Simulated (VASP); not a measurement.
**Workfunction calculation, with input and output: Al**

- system: Al (slab, 11 atoms in the cell)
- method: Kohn-Sham DFT of a periodic cell, r2SCAN, VASP PAW PBE potentials, recommended (VASP 6.6.1)

The run did not end well.

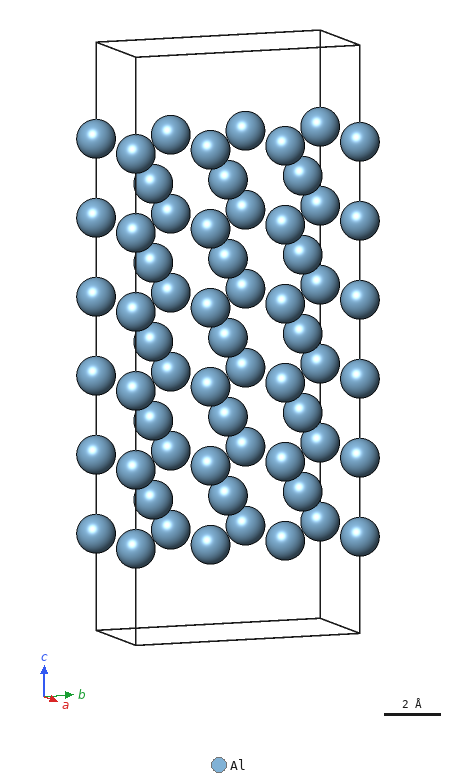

**Figure 1.** The input geometry (spheres-only view of the 1 × 3 repeat of the cell, with the vacuum cut short, seen slightly off an axis).

### What the run reported

- outcome: stopped at the time limit
- hardware: 1 thread of Intel Xeon (Granite Rapids), 96 GiB of memory available, shared host
- wall time: 71 min

### What went wrong

The run was cut off by its time limit, so the output is incomplete.

### INCAR
```
SYSTEM = Al
PREC = Accurate
ENCUT = 520
EDIFF = 1E-6
ISMEAR = 0
SIGMA = 0.1
LREAL = .False.
LASPH = .True.
NELM = 100
ALGO = Normal
ISIF = 2
LWAVE = .False.
LCHARG = .True.
METAGGA = R2SCAN
LMIXTAU = .True.
LELF = .True.
LVHAR = .True.
LVACPOTAV = .True.
```

### KPOINTS
```
regular mesh
0
Gamma
  16 12 1
  0 0 0
```

### POSCAR
```
Al
1.0
    4.0460000000      0.0000000000      0.0000000000
    0.0000000000      2.8609540367      0.0000000000
    0.0000000000      0.0000000000     28.3047701834
Al
11
Direct
    0.0000000000      0.0000000000      0.2473081376
    0.5000000000      0.5000000000      0.2978465101
    0.0000000000      0.0000000000      0.3483848826
    0.5000000000      0.5000000000      0.3989232551
    0.0000000000      0.0000000000      0.4494616275
    0.5000000000      0.5000000000      0.5000000000
    0.0000000000      0.0000000000      0.5505383725
    0.5000000000      0.5000000000      0.6010767449
    0.0000000000      0.0000000000      0.6516151174
    0.5000000000      0.5000000000      0.7021534899
    0.0000000000      0.0000000000      0.7526918624
```

Command:
```bash
cat potpaw_PBE.64/Al/POTCAR > POTCAR
mpirun -np 1 vasp_std > vasp.out
```

### OSZICAR
```
N       E                     dE             d eps       ncg     rms          rms(c)
DAV:   1     0.629115900613E+02    0.62912E+02   -0.10948E+04  2772   0.113E+03
DAV:   2    -0.688515810289E+02   -0.13176E+03   -0.12435E+03  3796   0.167E+02
DAV:   3    -0.755151581141E+02   -0.66636E+01   -0.64259E+01  3914   0.368E+01
DAV:   4    -0.757724399386E+02   -0.25728E+00   -0.25559E+00  4474   0.824E+00
DAV:   5    -0.757823095507E+02   -0.98696E-02   -0.97878E-02  4432   0.141E+00    0.988E+00
DAV:   6    -0.765669614384E+02   -0.78465E+00   -0.17907E+01  3438   0.166E+01    0.627E+00
DAV:   7    -0.751716899895E+02    0.13953E+01   -0.22250E+01  3644   0.214E+01    0.467E+00
DAV:   8    -0.738060136028E+02    0.13657E+01   -0.57459E+00  3484   0.101E+01    0.157E+00
DAV:   9    -0.736889818100E+02    0.11703E+00   -0.54279E-01  3506   0.384E+00    0.790E-01
DAV:  10    -0.735711875326E+02    0.11779E+00   -0.57687E-02  3824   0.134E+00    0.608E-01
DAV:  11    -0.734736550241E+02    0.97533E-01   -0.87606E-03  3564   0.534E-01    0.402E-01
DAV:  12    -0.731229537889E+02    0.35070E+00   -0.39584E-02  3236   0.945E-01    0.283E-01
DAV:  13    -0.730162947973E+02    0.10666E+00   -0.85829E-03  3382   0.480E-01    0.130E-01
DAV:  14    -0.729130678520E+02    0.10323E+00   -0.29743E-03  3450   0.312E-01    0.104E-01
DAV:  15    -0.727951005646E+02    0.11797E+00   -0.28058E-03  3178   0.269E-01    0.923E-02
DAV:  16    -0.725834536576E+02    0.21165E+00   -0.19062E-02  3016   0.782E-01    0.950E-02
DAV:  17    -0.725441721364E+02    0.39282E-01   -0.12752E-03  3870   0.213E-01    0.100E-01
DAV:  18    -0.725026148742E+02    0.41557E-01   -0.13868E-03  3006   0.221E-01    0.884E-02
DAV:  19    -0.724396001439E+02    0.63015E-01   -0.55604E-03  2856   0.489E-01    0.893E-02
DAV:  20    -0.724088462186E+02    0.30754E-01   -0.22734E-03  3200   0.324E-01    0.467E-02
DAV:  21    -0.724058867115E+02    0.29595E-02   -0.13344E-04  3790   0.720E-02    0.708E-02
DAV:  22    -0.723957253399E+02    0.10161E-01   -0.61777E-04  2856   0.181E-01    0.476E-02
DAV:  23    -0.723701760821E+02    0.25549E-01   -0.95958E-03  2778   0.618E-01    0.583E-02
DAV:  24    -0.723685234863E+02    0.16526E-02   -0.17703E-04  3982   0.785E-02    0.589E-02
DAV:  25    -0.723691630139E+02   -0.63953E-03   -0.35631E-05  3108   0.465E-02    0.576E-02
DAV:  26    -0.723652856631E+02    0.38774E-02   -0.69506E-04  2802   0.183E-01    0.542E-02
DAV:  27    -0.723585692256E+02    0.67164E-02   -0.38410E-03  2790   0.453E-01    0.610E-02
DAV:  28    -0.723584265367E+02    0.14269E-03   -0.52387E-05  3672   0.408E-02    0.651E-02
DAV:  29    -0.723592482294E+02   -0.82169E-03   -0.42277E-05  2898   0.555E-02    0.650E-02
DAV:  30    -0.723583445365E+02    0.90369E-03   -0.23365E-04  2790   0.127E-01    0.701E-02
DAV:  31    -0.723541852021E+02    0.41593E-02   -0.23844E-03  2778   0.374E-01    0.677E-02
DAV:  32    -0.723530361439E+02    0.11491E-02   -0.59838E-04  2772   0.209E-01    0.616E-02
DAV:  33    -0.723528222012E+02    0.21394E-03   -0.33619E-05  3514   0.515E-02    0.625E-02
DAV:  34    -0.723527342801E+02    0.87921E-04   -0.20568E-04  2778   0.130E-01    0.577E-02
DAV:  35    -0.723528790802E+02   -0.14480E-03   -0.61532E-05  2772   0.700E-02    0.534E-02
DAV:  36    -0.723523024390E+02    0.57664E-03   -0.27555E-04  2772   0.134E-01    0.225E-02
DAV:  37    -0.723524677423E+02   -0.16530E-03   -0.10545E-03  2772   0.175E-01    0.217E-02
DAV:  38    -0.723524556487E+02    0.12094E-04   -0.24580E-05  3496   0.333E-02    0.209E-02
DAV:  39    -0.723524472192E+02    0.84295E-05   -0.10332E-05  2612   0.282E-02    0.208E-02
DAV:  40    -0.723524362363E+02    0.10983E-04   -0.85609E-06  2468   0.273E-02    0.206E-02
DAV:  41    -0.723525505246E+02   -0.11429E-03   -0.57003E-05  2772   0.679E-02    0.188E-02
DAV:  42    -0.723527216300E+02   -0.17111E-03   -0.12915E-04  2772   0.993E-02    0.130E-02
DAV:  43    -0.723524984612E+02    0.22317E-03   -0.12934E-04  2772   0.970E-02    0.120E-02
DAV:  44    -0.723524683266E+02    0.30135E-04   -0.44934E-06  2602   0.212E-02    0.122E-02
DAV:  45    -0.723524862362E+02   -0.17910E-04   -0.92119E-07  2182   0.102E-02    0.124E-02
DAV:  46    -0.723525020545E+02   -0.15818E-04   -0.86651E-06  2644   0.291E-02    0.123E-02
DAV:  47    -0.723524812946E+02    0.20760E-04   -0.40937E-06  2360   0.190E-02    0.110E-02
DAV:  48    -0.723524816140E+02   -0.31938E-06   -0.24767E-05  2772   0.432E-02    0.101E-02
```

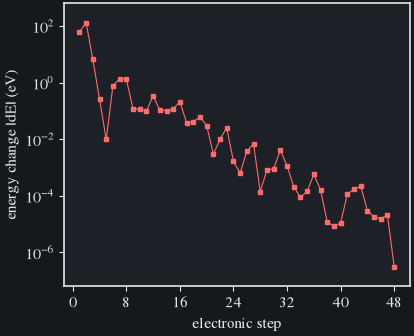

**Figure 2.** Convergence of the self-consistent field: energy change |dE| against the electronic step. It takes 48 electronic steps. The density is held fixed in the first few steps, and dE rises again when its update begins.

### Parts of OUTCAR
```
SYSTEM = Al
   PREC = Accurate
   ENCUT = 520
   EDIFF = 1E-6
   ISMEAR = 0
   LREAL = .False.
   LASPH = .True.
   NELM = 100
   ISIF = 2
   METAGGA = R2SCAN

 ion  position               nearest neighbor table
   1  0.000  0.000  0.247-   2 2.86   2 2.86   2 2.86   2 2.86   3 2.86
   2  0.500  0.500  0.298-   1 2.86   3 2.86   1 2.86   3 2.86   1 2.86   3 2.86   1 2.86   3 2.86
                             4 2.86
   3  0.000  0.000  0.348-   5 2.86   4 2.86   2 2.86   2 2.86   4 2.86   2 2.86   4 2.86   2 2.86
                             4 2.86   1 2.86
   4  0.500  0.500  0.399-   6 2.86   5 2.86   5 2.86   5 2.86   5 2.86   3 2.86   3 2.86   3 2.86
                             3 2.86   2 2.86
   5  0.000  0.000  0.449-   3 2.86   4 2.86   4 2.86   4 2.86   4 2.86   6 2.86   6 2.86   6 2.86
                             6 2.86   7 2.86
   6  0.500  0.500  0.500-   4 2.86   8 2.86   7 2.86   5 2.86   5 2.86   7 2.86   5 2.86   7 2.86
                             5 2.86   7 2.86
   7  0.000  0.000  0.551-   9 2.86   8 2.86   8 2.86   8 2.86   8 2.86   6 2.86   6 2.86   6 2.86
                             6 2.86   5 2.86
   8  0.500  0.500  0.601-   6 2.86   7 2.86   7 2.86   7 2.86   7 2.86   9 2.86   9 2.86   9 2.86
                             9 2.86  10 2.86
   9  0.000  0.000  0.652-   7 2.86   8 2.86  10 2.86   8 2.86  10 2.86   8 2.86  10 2.86   8 2.86
                            10 2.86  11 2.86
  10  0.500  0.500  0.702-   9 2.86  11 2.86   9 2.86  11 2.86   9 2.86  11 2.86   9 2.86  11 2.86
                             8 2.86
  11  0.000  0.000  0.753-  10 2.86  10 2.86  10 2.86  10 2.86   9 2.86

  LATTYP: Found a simple orthorhombic cell.
 ALAT       =     2.8609540367
 B/A-ratio  =     1.4142135624
 C/A-ratio  =     9.8934725341

  Lattice vectors:

 A1 = (   0.0000000000,  -2.8609540367,   0.0000000000)
 A2 = (   4.0460000000,   0.0000000000,   0.0000000000)
 A3 = (   0.0000000000,   0.0000000000,  28.3047701834)

Analysis of symmetry for initial positions (statically):
=====================================================================
 Subroutine PRICEL returns:
 Original cell was already a primitive cell.

 Routine SETGRP: Setting up the symmetry group for a
 simple orthorhombic supercell.

 Subroutine GETGRP returns: Found  8 space group operations
 (whereof  8 operations were pure point group operations)
 out of a pool of  8 trial point group operations.

The static configuration has the point symmetry D_2h.

Analysis of symmetry for dynamics (positions and initial velocities):
=====================================================================
 Subroutine PRICEL returns:
 Original cell was already a primitive cell.

 Routine SETGRP: Setting up the symmetry group for a
 simple orthorhombic supercell.

 Subroutine GETGRP returns: Found  8 space group operations
 (whereof  8 operations were pure point group operations)
 out of a pool of  8 trial point group operations.

The dynamic configuration has the point symmetry D_2h.

 Subroutine INISYM returns: Found  8 space group operations
 (whereof  8 operations are pure point group operations),
 and found     1 'primitive' translations

----------------------------------------------------------------------------------------

                                     Primitive cell

  volume of cell :     327.6396

  direct lattice vectors                    reciprocal lattice vectors
     4.046000000  0.000000000  0.000000000     0.247157687  0.000000000  0.000000000
     0.000000000  2.860954037  0.000000000     0.000000000  0.349533752  0.000000000
     0.000000000  0.000000000 28.304770183     0.000000000  0.000000000  0.035329734

  length of vectors
     4.046000000  2.860954037 28.304770183     0.247157687  0.349533752  0.035329734

  position of ions in fractional coordinates (direct lattice)
     0.000000000  0.000000000  0.247308138
     0.500000000  0.500000000  0.297846510
     0.000000000  0.000000000  0.348384883
     0.500000000  0.500000000  0.398923255
     0.000000000  0.000000000  0.449461627
     0.500000000  0.500000000  0.500000000
     0.000000000  0.000000000  0.550538373
     0.500000000  0.500000000  0.601076745
     0.000000000  0.000000000  0.651615117
     0.500000000  0.500000000  0.702153490
     0.000000000  0.000000000  0.752691862

  ion indices of the primitive-cell ions
   primitive index   ion index
                 1           1
                 2           2
                 3           3
                 4           4
                 5           5
                 6           6
                 7           7
                 8           8
                 9           9
                10          10
                11          11

----------------------------------------------------------------------------------------

 KPOINTS: regular mesh

Automatic generation of k-mesh.
 Grid dimensions read from file:
 generate k-points for:   16   12    1

 Generating k-lattice:

  Cartesian coordinates                     Fractional coordinates (reciprocal lattice)
     0.015447355  0.000000000  0.000000000     0.062500000  0.000000000  0.000000000
     0.000000000  0.029127813  0.000000000     0.000000000  0.083333333  0.000000000
     0.000000000  0.000000000  0.035329734     0.000000000  0.000000000  1.000000000

  Length of vectors
     0.015447355  0.029127813  0.035329734

  Shift w.r.t. Gamma in fractional coordinates (k-lattice)
     0.000000000  0.000000000  0.000000000

 Subroutine IBZKPT returns following result:
 ===========================================

 Found     63 irreducible k-points:

 Following reciprocal coordinates:
            Coordinates               Weight
  0.000000  0.000000  0.000000      1.000000
  0.062500  0.000000  0.000000      2.000000
  0.125000  0.000000  0.000000      2.000000
  0.187500  0.000000  0.000000      2.000000
  0.250000  0.000000  0.000000      2.000000
  0.312500  0.000000  0.000000      2.000000
  0.375000  0.000000  0.000000      2.000000
  0.437500  0.000000  0.000000      2.000000
  0.500000  0.000000  0.000000      1.000000
  0.000000  0.083333  0.000000      2.000000
  0.062500  0.083333  0.000000      4.000000
  0.125000  0.083333  0.000000      4.000000
  0.187500  0.083333  0.000000      4.000000
  0.250000  0.083333  0.000000      4.000000
  0.312500  0.083333  0.000000      4.000000
  0.375000  0.083333  0.000000      4.000000
  0.437500  0.083333  0.000000      4.000000
  0.500000  0.083333  0.000000      2.000000
  0.000000  0.166667  0.000000      2.000000
  0.062500  0.166667  0.000000      4.000000
  0.125000  0.166667  0.000000      4.000000
  0.187500  0.166667  0.000000      4.000000
  0.250000  0.166667  0.000000      4.000000
  0.312500  0.166667  0.000000      4.000000
 [... further k-points ...]
   k-points           NKPTS =     63   k-points in BZ     NKDIM =     63   number of bands    NBANDS=     22
   number of dos      NEDOS =    301   number of ions     NIONS =     11
   total plane-waves  NPLWV = 155520
   dimension x,y,z NGX =    30 NGY =   24 NGZ =  216
   dimension x,y,z NGXF=    60 NGYF=   48 NGZF=  432
   ions per type =              11
   NGX,Y,Z   is equivalent  to a cutoff of  12.33, 13.95, 12.69 a.u.
   NGXF,Y,Z  is equivalent  to a cutoff of  24.65, 27.89, 25.37 a.u.
 SYSTEM =  Al
   PREC   = accura    normal or accurate (medium, high low for compatibility)
   ISTART =      0    job   : 0-new  1-cont  2-samecut
   ICHARG =      2    charge: 1-file 2-atom 10-const
   ISPIN  =      1    spin polarized calculation?
   LNONCOLLINEAR =      F non collinear calculations
   LSORBIT =      F    spin-orbit coupling
   LASPH  =      T    aspherical Exc in radial PAW
   ENCUT  =  520.0 eV  38.22 Ry    6.18 a.u.   7.52  5.32 52.63*2*pi/ulx,y,z
   NELM   =    100;   NELMIN=  2; NELMDL= -5     # of ELM steps
   EDIFF  = 0.1E-05   stopping-criterion for ELM
   LREAL  =      F    real-space projection
   EDIFFG = 0.1E-04   stopping-criterion for IOM
   NSW    =      0    number of steps for IOM
   IBRION =     -1    ionic relax: 0-MD 1-quasi-New 2-CG
   NFREE  =      0    steps in history (QN), initial steepest desc. (CG)
   ISIF   =      2    stress and relaxation
   ISYM   =      2    0-nonsym 1-usesym 2-fastsym
   POTIM  = 0.5000    time-step for ionic-motion
   TEBEG  =    0.0;   TEEND  =   0.0 temperature during run
   PSTRESS=    0.0 pullay stress
   NELECT =      33.0000    total number of electrons
   NUPDOWN=      -1.0000    fix difference up-down
   EMIN   =  10.00;   EMAX   =-10.00  energy-range for DOS
   EFERMI =   0.00;   METHOD = LEGACY
   ISMEAR =     0;   SIGMA  =   0.10  broadening in eV -4-tet -1-fermi 0-gaus
   EFERMI_NEDOS =   21; number of points for ismear=-14 and -15
   IALGO  =     38    algorithm
   IMIX   =      4    mixing-type and parameters
     AMIX     =   0.40;   BMIX     =  1.00
     AMIX_MAG =   1.60;   BMIX_MAG =  1.00
  volume/ion in A,a.u.               =      29.79       201.00
  Fermi-wavevector in a.u.,A,eV,Ry     =   0.761694  1.439393  7.893803  0.580178
  Thomas-Fermi vector in A             =   1.860991
   LORBIT       =      0    0 simple, 1 ext, 2 COOP (PROOUT), +10 PAW based schemes
   METAGGA = R2SCAN    functional components
   LHFCALC =     F    Hartree Fock is set to
   AEXX    =    0.0000 exact exchange contribution
   IVDW    =     0    specifies the selected vdW correction
   LEPSILON=     F    determine dielectric tensor
   LRPA    =     F    only Hartree local field effects (RPA)
 non-spin polarized calculation
 Gauss-broadening in eV      SIGMA  =   0.10
  energy-cutoff  :      520.00
  volume of cell :      327.64
 maximum number of plane-waves:      8869
   NGX = 15   NGY = 11   NGZ =105

 number of electron      33.0000000 magnetization

 Free energy of the ion-electron system (eV)
  ---------------------------------------------------
  ext. energy  EPLUGINS =         0.00000000
  ---------------------------------------------------
  free energy    TOTEN  =       -72.35248161 eV

  energy without entropy =      -72.33029013  energy(sigma->0) =      -72.34138587
```
